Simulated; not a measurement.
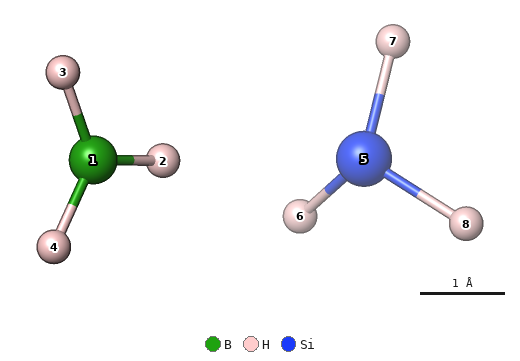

Figure 1. The input geometry (ball-and-stick view, seen at a tilt; atoms are numbered from 1 in the order of the input).

**BSiH6: molecular dynamics (part 1 of 5)**

- system: BSiH6, multiplicity 2
- method: UKS PBE/def2-SVP

It belongs to a series of runs on one base structure; here: dynamics from the highest image of the converged band. Figures and captions count atoms from 1; the log counts them from 0 in places.

The input:
```yaml
crystal:
  periodic: [false, false, false]
  atoms:
    - { symbol: B, position_ang: [-0.009727, -0.011704, -0.743094] }
    - { symbol: H, position_ang: [-0.010682, 0.016877, 0.47207] }
    - { symbol: H, position_ang: [1.042586, -0.037456, -1.348711] }
    - { symbol: H, position_ang: [-1.060881, -0.014328, -1.35127] }
    - { symbol: Si, position_ang: [0.026247, 0.046509, 4.031018] }
    - { symbol: H, position_ang: [-0.762257, -1.201433, 4.323757] }
    - { symbol: H, position_ang: [1.435519, -0.065549, 4.546921] }
    - { symbol: H, position_ang: [-0.660806, 1.267084, 4.581509] }
magnetization:
  spin_polarized: true
  initial_magnetization: 1
basis:
  gaussian: { orbitals: def2-SVP }
hamiltonian:
  xc: pbe
md:
  timestep: 0.5
  n_steps: 200
  ensemble: nve
  temperature: 300.0
  initial_velocities: maxwell_boltzmann
  seed: 11228
```

Hardware: 1 thread of Arm Neoverse V1, 24 GiB of memory available, shared host.

Launch command:
```bash
dft run input.yaml --threads 1 --pin off --max-ram 2048MiB --backend cpu --events-out ev --progress --plain --runs-dir out
```

Log:
```
Engine: dft, aarch64-unknown-linux-gnu
Functional definition: PBE
  parameter kappa = 0.804
  parameter beta = 0.06672455060314922
  exchange = pbe_x(kappa = kappa, mu = beta*pi^2/3)
  correlation = pbe_c(beta = beta)
698 factors; their error is unknown
mean field evaluation 1: about -8627.8712 eV, gradient 2.5e1 eV
mean field evaluation 2: about -8424.5223 eV, gradient 8.3e1 eV
mean field evaluation 4: about -8639.0895 eV, gradient 6.8e0 eV
mean field evaluation 8: about -8639.4835 eV, gradient 2.7e-1 eV
mean field evaluation 16: about -8639.4421 eV, gradient 3.1e-4 eV
mean field -8639.44211043 eV, -317.4936415342 hartree, gradient 7.2e-6 eV, S^2 0.752293; 0 other end points of the search recorded, 0 dependent functions left out
the calculation of the forces begins
reference -8639.44215039 eV, -317.4936430026 hartree; 13, 12 occupied and 49, 50 virtual orbitals, 698 factors
md step     0: t =     0.00 fs  T =   300.0 K  F+E_penalty+E_count = -8639.44211043 eV  E_kin = 0.232668 eV  conserved = -8639.20944244 eV  (30 SCF iters)
these checks for a lower state are left out or cut short: starts, cluster_reference, orbital_swaps, neighbouring_geometries, increment
698 factors; their error is unknown
mean field -8639.43814476 eV, -317.4934957983 hartree, gradient 5.1e-6 eV, S^2 0.752315; 0 other end points of the search recorded, 0 dependent functions left out
the calculation of the forces begins
reference -8639.43818470 eV, -317.4934972664 hartree; 13, 12 occupied and 49, 50 virtual orbitals, 698 factors
md step     1: t =     0.50 fs  T =   294.9 K  F+E_penalty+E_count = -8639.43814476 eV  E_kin = 0.228747 eV  conserved = -8639.20939734 eV  (28 SCF iters)
[... from here on the SCF iterations and repeated set-up lines of each step are left out, up to the last step ...]
md step     2: t =     1.00 fs  T =   280.7 K  F+E_penalty+E_count = -8639.42693291 eV  E_kin = 0.217665 eV  conserved = -8639.20926809 eV  (28 SCF iters)
md step     3: t =     1.50 fs  T =   259.7 K  F+E_penalty+E_count = -8639.41051186 eV  E_kin = 0.201435 eV  conserved = -8639.20907723 eV  (29 SCF iters)
md step     4: t =     2.00 fs  T =   236.0 K  F+E_penalty+E_count = -8639.39187892 eV  E_kin = 0.183018 eV  conserved = -8639.20886122 eV  (28 SCF iters)
md step     5: t =     2.50 fs  T =   213.7 K  F+E_penalty+E_count = -8639.37441922 eV  E_kin = 0.165755 eV  conserved = -8639.20866418 eV  (28 SCF iters)
md step     6: t =     3.00 fs  T =   196.9 K  F+E_penalty+E_count = -8639.36121423 eV  E_kin = 0.152685 eV  conserved = -8639.20852899 eV  (23 SCF iters)
md step     7: t =     3.50 fs  T =   188.1 K  F+E_penalty+E_count = -8639.35437894 eV  E_kin = 0.145894 eV  conserved = -8639.20848501 eV  (22 SCF iters)
md step     8: t =     4.00 fs  T =   188.3 K  F+E_penalty+E_count = -8639.35460400 eV  E_kin = 0.146064 eV  conserved = -8639.20853985 eV  (23 SCF iters)
md step     9: t =     4.50 fs  T =   196.4 K  F+E_penalty+E_count = -8639.36103570 eV  E_kin = 0.152358 eV  conserved = -8639.20867788 eV  (23 SCF iters)
md step    10: t =     5.00 fs  T =   209.7 K  F+E_penalty+E_count = -8639.37152527 eV  E_kin = 0.162662 eV  conserved = -8639.20886370 eV  (28 SCF iters)
md step    11: t =     5.50 fs  T =   224.5 K  F+E_penalty+E_count = -8639.38317139 eV  E_kin = 0.174118 eV  conserved = -8639.20905373 eV  (29 SCF iters)
md step    12: t =     6.00 fs  T =   237.0 K  F+E_penalty+E_count = -8639.39299096 eV  E_kin = 0.183783 eV  conserved = -8639.20920821 eV  (28 SCF iters)
md step    13: t =     6.50 fs  T =   244.0 K  F+E_penalty+E_count = -8639.39854444 eV  E_kin = 0.189246 eV  conserved = -8639.20929851 eV  (28 SCF iters)
md step    14: t =     7.00 fs  T =   243.8 K  F+E_penalty+E_count = -8639.39839138 eV  E_kin = 0.189080 eV  conserved = -8639.20931111 eV  (28 SCF iters)
md step    15: t =     7.50 fs  T =   236.0 K  F+E_penalty+E_count = -8639.39231228 eV  E_kin = 0.183065 eV  conserved = -8639.20924766 eV  (27 SCF iters)
md step    16: t =     8.00 fs  T =   222.0 K  F+E_penalty+E_count = -8639.38128882 eV  E_kin = 0.172165 eV  conserved = -8639.20912346 eV  (27 SCF iters)
md step    17: t =     8.50 fs  T =   204.1 K  F+E_penalty+E_count = -8639.36726527 eV  E_kin = 0.158301 eV  conserved = -8639.20896423 eV  (29 SCF iters)
md step    18: t =     9.00 fs  T =   185.6 K  F+E_penalty+E_count = -8639.35274051 eV  E_kin = 0.143938 eV  conserved = -8639.20880232 eV  (29 SCF iters)
md step    19: t =     9.50 fs  T =   169.7 K  F+E_penalty+E_count = -8639.34026356 eV  E_kin = 0.131595 eV  conserved = -8639.20866903 eV  (30 SCF iters)
md step    20: t =    10.00 fs  T =   159.0 K  F+E_penalty+E_count = -8639.33193898 eV  E_kin = 0.123351 eV  conserved = -8639.20858812 eV  (24 SCF iters)
md step    21: t =    10.50 fs  T =   155.3 K  F+E_penalty+E_count = -8639.32905064 eV  E_kin = 0.120480 eV  conserved = -8639.20857042 eV  (24 SCF iters)
md step    22: t =    11.00 fs  T =   159.0 K  F+E_penalty+E_count = -8639.33188797 eV  E_kin = 0.123276 eV  conserved = -8639.20861246 eV  (29 SCF iters)
md step    23: t =    11.50 fs  T =   169.0 K  F+E_penalty+E_count = -8639.33979638 eV  E_kin = 0.131097 eV  conserved = -8639.20869921 eV  (23 SCF iters)
md step    24: t =    12.00 fs  T =   183.9 K  F+E_penalty+E_count = -8639.35140719 eV  E_kin = 0.142597 eV  conserved = -8639.20881026 eV  (23 SCF iters)
md step    25: t =    12.50 fs  T =   201.2 K  F+E_penalty+E_count = -8639.36495725 eV  E_kin = 0.156032 eV  conserved = -8639.20892562 eV  (30 SCF iters)
md step    26: t =    13.00 fs  T =   218.7 K  F+E_penalty+E_count = -8639.37860710 eV  E_kin = 0.169577 eV  conserved = -8639.20902976 eV  (28 SCF iters)
md step    27: t =    13.50 fs  T =   234.1 K  F+E_penalty+E_count = -8639.39069444 eV  E_kin = 0.181582 eV  conserved = -8639.20911279 eV  (28 SCF iters)
md step    28: t =    14.00 fs  T =   245.9 K  F+E_penalty+E_count = -8639.39990062 eV  E_kin = 0.190731 eV  conserved = -8639.20916985 eV  (28 SCF iters)
md step    29: t =    14.50 fs  T =   252.9 K  F+E_penalty+E_count = -8639.40533965 eV  E_kin = 0.196142 eV  conserved = -8639.20919811 eV  (28 SCF iters)
md step    30: t =    15.00 fs  T =   254.5 K  F+E_penalty+E_count = -8639.40660181 eV  E_kin = 0.197406 eV  conserved = -8639.20919605 eV  (28 SCF iters)
md step    31: t =    15.50 fs  T =   250.9 K  F+E_penalty+E_count = -8639.40377715 eV  E_kin = 0.194614 eV  conserved = -8639.20916343 eV  (28 SCF iters)
md step    32: t =    16.00 fs  T =   242.9 K  F+E_penalty+E_count = -8639.39746484 eV  E_kin = 0.188366 eV  conserved = -8639.20909907 eV  (28 SCF iters)
md step    33: t =    16.50 fs  T =   231.8 K  F+E_penalty+E_count = -8639.38876177 eV  E_kin = 0.179754 eV  conserved = -8639.20900770 eV  (28 SCF iters)
md step    34: t =    17.00 fs  T =   219.6 K  F+E_penalty+E_count = -8639.37917626 eV  E_kin = 0.170275 eV  conserved = -8639.20890116 eV  (28 SCF iters)
md step    35: t =    17.50 fs  T =   208.4 K  F+E_penalty+E_count = -8639.37043267 eV  E_kin = 0.161633 eV  conserved = -8639.20879919 eV  (28 SCF iters)
md step    36: t =    18.00 fs  T =   200.4 K  F+E_penalty+E_count = -8639.36415909 eV  E_kin = 0.155433 eV  conserved = -8639.20872565 eV  (28 SCF iters)
md step    37: t =    18.50 fs  T =   197.0 K  F+E_penalty+E_count = -8639.36151935 eV  E_kin = 0.152818 eV  conserved = -8639.20870129 eV  (23 SCF iters)
md step    38: t =    19.00 fs  T =   198.8 K  F+E_penalty+E_count = -8639.36290749 eV  E_kin = 0.154174 eV  conserved = -8639.20873315 eV  (24 SCF iters)
md step    39: t =    19.50 fs  T =   205.1 K  F+E_penalty+E_count = -8639.36784151 eV  E_kin = 0.159030 eV  conserved = -8639.20881114 eV  (28 SCF iters)
md step    40: t =    20.00 fs  T =   214.3 K  F+E_penalty+E_count = -8639.37511862 eV  E_kin = 0.166208 eV  conserved = -8639.20891063 eV  (28 SCF iters)
md step    41: t =    20.50 fs  T =   224.6 K  F+E_penalty+E_count = -8639.38318712 eV  E_kin = 0.174184 eV  conserved = -8639.20900272 eV  (28 SCF iters)
md step    42: t =    21.00 fs  T =   234.0 K  F+E_penalty+E_count = -8639.39058487 eV  E_kin = 0.181520 eV  conserved = -8639.20906515 eV  (28 SCF iters)
md step    43: t =    21.50 fs  T =   241.4 K  F+E_penalty+E_count = -8639.39627371 eV  E_kin = 0.187183 eV  conserved = -8639.20909113 eV  (28 SCF iters)
md step    44: t =    22.00 fs  T =   245.8 K  F+E_penalty+E_count = -8639.39975410 eV  E_kin = 0.190666 eV  conserved = -8639.20908796 eV  (31 SCF iters)
md step    45: t =    22.50 fs  T =   247.4 K  F+E_penalty+E_count = -8639.40096702 eV  E_kin = 0.191896 eV  conserved = -8639.20907093 eV  (28 SCF iters)
md step    46: t =    23.00 fs  T =   246.3 K  F+E_penalty+E_count = -8639.40008105 eV  E_kin = 0.191029 eV  conserved = -8639.20905159 eV  (29 SCF iters)
md step    47: t =    23.50 fs  T =   242.8 K  F+E_penalty+E_count = -8639.39731153 eV  E_kin = 0.188276 eV  conserved = -8639.20903529 eV  (28 SCF iters)
md step    48: t =    24.00 fs  T =   237.0 K  F+E_penalty+E_count = -8639.39285405 eV  E_kin = 0.183837 eV  conserved = -8639.20901742 eV  (29 SCF iters)
md step    49: t =    24.50 fs  T =   229.5 K  F+E_penalty+E_count = -8639.38695423 eV  E_kin = 0.177966 eV  conserved = -8639.20898865 eV  (28 SCF iters)
md step    50: t =    25.00 fs  T =   220.6 K  F+E_penalty+E_count = -8639.38004274 eV  E_kin = 0.171101 eV  conserved = -8639.20894182 eV  (30 SCF iters)
md step    51: t =    25.50 fs  T =   211.4 K  F+E_penalty+E_count = -8639.37283772 eV  E_kin = 0.163961 eV  conserved = -8639.20887710 eV  (30 SCF iters)
md step    52: t =    26.00 fs  T =   203.1 K  F+E_penalty+E_count = -8639.36633868 eV  E_kin = 0.157535 eV  conserved = -8639.20880319 eV  (29 SCF iters)
md step    53: t =    26.50 fs  T =   197.2 K  F+E_penalty+E_count = -8639.36169002 eV  E_kin = 0.152955 eV  conserved = -8639.20873523 eV  (24 SCF iters)
md step    54: t =    27.00 fs  T =   195.0 K  F+E_penalty+E_count = -8639.35994509 eV  E_kin = 0.151255 eV  conserved = -8639.20869048 eV  (24 SCF iters)
md step    55: t =    27.50 fs  T =   197.4 K  F+E_penalty+E_count = -8639.36179744 eV  E_kin = 0.153114 eV  conserved = -8639.20868336 eV  (24 SCF iters)
md step    56: t =    28.00 fs  T =   204.5 K  F+E_penalty+E_count = -8639.36735484 eV  E_kin = 0.158633 eV  conserved = -8639.20872177 eV  (23 SCF iters)
md step    57: t =    28.50 fs  T =   215.6 K  F+E_penalty+E_count = -8639.37601844 eV  E_kin = 0.167214 eV  conserved = -8639.20880479 eV  (29 SCF iters)
md step    58: t =    29.00 fs  T =   229.0 K  F+E_penalty+E_count = -8639.38650202 eV  E_kin = 0.177581 eV  conserved = -8639.20892098 eV  (28 SCF iters)
md step    59: t =    29.50 fs  T =   242.3 K  F+E_penalty+E_count = -8639.39700254 eV  E_kin = 0.187950 eV  conserved = -8639.20905272 eV  (28 SCF iters)
md step    60: t =    30.00 fs  T =   253.1 K  F+E_penalty+E_count = -8639.40548806 eV  E_kin = 0.196312 eV  conserved = -8639.20917627 eV  (29 SCF iters)
md step    61: t =    30.50 fs  T =   258.9 K  F+E_penalty+E_count = -8639.41006813 eV  E_kin = 0.200800 eV  conserved = -8639.20926768 eV  (29 SCF iters)
md step    62: t =    31.00 fs  T =   258.0 K  F+E_penalty+E_count = -8639.40937698 eV  E_kin = 0.200073 eV  conserved = -8639.20930424 eV  (29 SCF iters)
md step    63: t =    31.50 fs  T =   249.7 K  F+E_penalty+E_count = -8639.40291284 eV  E_kin = 0.193640 eV  conserved = -8639.20927308 eV  (28 SCF iters)
md step    64: t =    32.00 fs  T =   234.8 K  F+E_penalty+E_count = -8639.39124578 eV  E_kin = 0.182074 eV  conserved = -8639.20917179 eV  (29 SCF iters)
md step    65: t =    32.50 fs  T =   215.4 K  F+E_penalty+E_count = -8639.37603903 eV  E_kin = 0.167025 eV  conserved = -8639.20901381 eV  (29 SCF iters)
md step    66: t =    33.00 fs  T =   194.7 K  F+E_penalty+E_count = -8639.35982798 eV  E_kin = 0.151000 eV  conserved = -8639.20882770 eV  (29 SCF iters)
md step    67: t =    33.50 fs  T =   176.5 K  F+E_penalty+E_count = -8639.34556327 eV  E_kin = 0.136910 eV  conserved = -8639.20865362 eV  (30 SCF iters)
md step    68: t =    34.00 fs  T =   164.3 K  F+E_penalty+E_count = -8639.33598838 eV  E_kin = 0.127456 eV  conserved = -8639.20853256 eV  (23 SCF iters)
md step    69: t =    34.50 fs  T =   160.5 K  F+E_penalty+E_count = -8639.33300205 eV  E_kin = 0.124507 eV  conserved = -8639.20849540 eV  (23 SCF iters)
md step    70: t =    35.00 fs  T =   165.9 K  F+E_penalty+E_count = -8639.33718225 eV  E_kin = 0.128629 eV  conserved = -8639.20855291 eV  (24 SCF iters)
md step    71: t =    35.50 fs  T =   179.1 K  F+E_penalty+E_count = -8639.34762061 eV  E_kin = 0.138928 eV  conserved = -8639.20869211 eV  (23 SCF iters)
md step    72: t =    36.00 fs  T =   197.6 K  F+E_penalty+E_count = -8639.36212209 eV  E_kin = 0.153242 eV  conserved = -8639.20888037 eV  (29 SCF iters)
md step    73: t =    36.50 fs  T =   217.4 K  F+E_penalty+E_count = -8639.37770995 eV  E_kin = 0.168635 eV  conserved = -8639.20907542 eV  (28 SCF iters)
md step    74: t =    37.00 fs  T =   234.7 K  F+E_penalty+E_count = -8639.39128697 eV  E_kin = 0.182051 eV  conserved = -8639.20923572 eV  (29 SCF iters)
md step    75: t =    37.50 fs  T =   246.2 K  F+E_penalty+E_count = -8639.40028145 eV  E_kin = 0.190950 eV  conserved = -8639.20933099 eV  (27 SCF iters)
md step    76: t =    38.00 fs  T =   249.9 K  F+E_penalty+E_count = -8639.40312963 eV  E_kin = 0.193782 eV  conserved = -8639.20934806 eV  (27 SCF iters)
md step    77: t =    38.50 fs  T =   245.3 K  F+E_penalty+E_count = -8639.39950919 eV  E_kin = 0.190222 eV  conserved = -8639.20928741 eV  (28 SCF iters)
md step    78: t =    39.00 fs  T =   233.6 K  F+E_penalty+E_count = -8639.39032392 eV  E_kin = 0.181158 eV  conserved = -8639.20916568 eV  (27 SCF iters)
md step    79: t =    39.50 fs  T =   217.2 K  F+E_penalty+E_count = -8639.37745915 eV  E_kin = 0.168451 eV  conserved = -8639.20900801 eV  (29 SCF iters)
md step    80: t =    40.00 fs  T =   199.3 K  F+E_penalty+E_count = -8639.36338850 eV  E_kin = 0.154545 eV  conserved = -8639.20884363 eV  (29 SCF iters)
md step    81: t =    40.50 fs  T =   183.1 K  F+E_penalty+E_count = -8639.35070870 eV  E_kin = 0.142008 eV  conserved = -8639.20870076 eV  (23 SCF iters)
md step    82: t =    41.00 fs  T =   171.6 K  F+E_penalty+E_count = -8639.34168684 eV  E_kin = 0.133084 eV  conserved = -8639.20860239 eV  (23 SCF iters)
md step    83: t =    41.50 fs  T =   166.8 K  F+E_penalty+E_count = -8639.33789436 eV  E_kin = 0.129332 eV  conserved = -8639.20856215 eV  (23 SCF iters)
md step    84: t =    42.00 fs  T =   169.4 K  F+E_penalty+E_count = -8639.33998515 eV  E_kin = 0.131402 eV  conserved = -8639.20858313 eV  (23 SCF iters)
md step    85: t =    42.50 fs  T =   179.2 K  F+E_penalty+E_count = -8639.34764167 eV  E_kin = 0.138983 eV  conserved = -8639.20865843 eV  (23 SCF iters)
md step    86: t =    43.00 fs  T =   194.6 K  F+E_penalty+E_count = -8639.35968120 eV  E_kin = 0.150908 eV  conserved = -8639.20877345 eV  (23 SCF iters)
md step    87: t =    43.50 fs  T =   213.2 K  F+E_penalty+E_count = -8639.37428660 eV  E_kin = 0.165377 eV  conserved = -8639.20890960 eV  (29 SCF iters)
md step    88: t =    44.00 fs  T =   232.4 K  F+E_penalty+E_count = -8639.38930874 eV  E_kin = 0.180263 eV  conserved = -8639.20904560 eV  (28 SCF iters)
md step    89: t =    44.50 fs  T =   249.4 K  F+E_penalty+E_count = -8639.40259664 eV  E_kin = 0.193434 eV  conserved = -8639.20916275 eV  (28 SCF iters)
md step    90: t =    45.00 fs  T =   261.8 K  F+E_penalty+E_count = -8639.41230443 eV  E_kin = 0.203059 eV  conserved = -8639.20924512 eV  (27 SCF iters)
md step    91: t =    45.50 fs  T =   268.0 K  F+E_penalty+E_count = -8639.41714998 eV  E_kin = 0.207869 eV  conserved = -8639.20928133 eV  (30 SCF iters)
md step    92: t =    46.00 fs  T =   267.3 K  F+E_penalty+E_count = -8639.41659781 eV  E_kin = 0.207332 eV  conserved = -8639.20926558 eV  (28 SCF iters)
md step    93: t =    46.50 fs  T =   260.1 K  F+E_penalty+E_count = -8639.41094501 eV  E_kin = 0.201747 eV  conserved = -8639.20919804 eV  (27 SCF iters)
md step    94: t =    47.00 fs  T =   247.8 K  F+E_penalty+E_count = -8639.40129604 eV  E_kin = 0.192207 eV  conserved = -8639.20908937 eV  (28 SCF iters)
md step    95: t =    47.50 fs  T =   232.7 K  F+E_penalty+E_count = -8639.38940167 eV  E_kin = 0.180445 eV  conserved = -8639.20895625 eV  (28 SCF iters)
md step    96: t =    48.00 fs  T =   217.3 K  F+E_penalty+E_count = -8639.37738099 eV  E_kin = 0.168559 eV  conserved = -8639.20882221 eV  (28 SCF iters)
md step    97: t =    48.50 fs  T =   204.5 K  F+E_penalty+E_count = -8639.36734607 eV  E_kin = 0.158633 eV  conserved = -8639.20871349 eV  (28 SCF iters)
md step    98: t =    49.00 fs  T =   196.4 K  F+E_penalty+E_count = -8639.36099238 eV  E_kin = 0.152339 eV  conserved = -8639.20865359 eV  (28 SCF iters)
md step    99: t =    49.50 fs  T =   194.2 K  F+E_penalty+E_count = -8639.35924191 eV  E_kin = 0.150586 eV  conserved = -8639.20865603 eV  (28 SCF iters)
md step   100: t =    50.00 fs  T =   197.7 K  F+E_penalty+E_count = -8639.36204145 eV  E_kin = 0.153322 eV  conserved = -8639.20871949 eV  (28 SCF iters)
md step   101: t =    50.50 fs  T =   205.7 K  F+E_penalty+E_count = -8639.36839089 eV  E_kin = 0.159565 eV  conserved = -8639.20882613 eV  (28 SCF iters)
md step   102: t =    51.00 fs  T =   216.2 K  F+E_penalty+E_count = -8639.37661732 eV  E_kin = 0.167669 eV  conserved = -8639.20894831 eV  (27 SCF iters)
md step   103: t =    51.50 fs  T =   226.6 K  F+E_penalty+E_count = -8639.38481240 eV  E_kin = 0.175758 eV  conserved = -8639.20905461 eV  (27 SCF iters)
md step   104: t =    52.00 fs  T =   234.9 K  F+E_penalty+E_count = -8639.39130275 eV  E_kin = 0.182180 eV  conserved = -8639.20912282 eV  (28 SCF iters)
md step   105: t =    52.50 fs  T =   239.6 K  F+E_penalty+E_count = -8639.39499363 eV  E_kin = 0.185849 eV  conserved = -8639.20914482 eV  (27 SCF iters)
md step   106: t =    53.00 fs  T =   240.3 K  F+E_penalty+E_count = -8639.39550002 eV  E_kin = 0.186374 eV  conserved = -8639.20912638 eV  (26 SCF iters)
md step   107: t =    53.50 fs  T =   237.2 K  F+E_penalty+E_count = -8639.39306458 eV  E_kin = 0.183982 eV  conserved = -8639.20908214 eV  (27 SCF iters)
md step   108: t =    54.00 fs  T =   231.2 K  F+E_penalty+E_count = -8639.38834095 eV  E_kin = 0.179313 eV  conserved = -8639.20902820 eV  (27 SCF iters)
md step   109: t =    54.50 fs  T =   223.3 K  F+E_penalty+E_count = -8639.38215074 eV  E_kin = 0.173174 eV  conserved = -8639.20897626 eV  (28 SCF iters)
md step   110: t =    55.00 fs  T =   214.5 K  F+E_penalty+E_count = -8639.37530105 eV  E_kin = 0.166370 eV  conserved = -8639.20893147 eV  (28 SCF iters)
md step   111: t =    55.50 fs  T =   205.8 K  F+E_penalty+E_count = -8639.36849800 eV  E_kin = 0.159604 eV  conserved = -8639.20889447 eV  (28 SCF iters)
md step   112: t =    56.00 fs  T =   197.9 K  F+E_penalty+E_count = -8639.36233649 eV  E_kin = 0.153474 eV  conserved = -8639.20886274 eV  (29 SCF iters)
md step   113: t =    56.50 fs  T =   191.5 K  F+E_penalty+E_count = -8639.35732876 eV  E_kin = 0.148494 eV  conserved = -8639.20883476 eV  (30 SCF iters)
md step   114: t =    57.00 fs  T =   187.1 K  F+E_penalty+E_count = -8639.35392600 eV  E_kin = 0.145115 eV  conserved = -8639.20881086 eV  (23 SCF iters)
```

The PBE/def2-SVP dynamics run behind this (8 atoms in its input) took 6 min (wall time) on one thread of Arm Neoverse V1. The machine was shared with other jobs. The program was a development build.
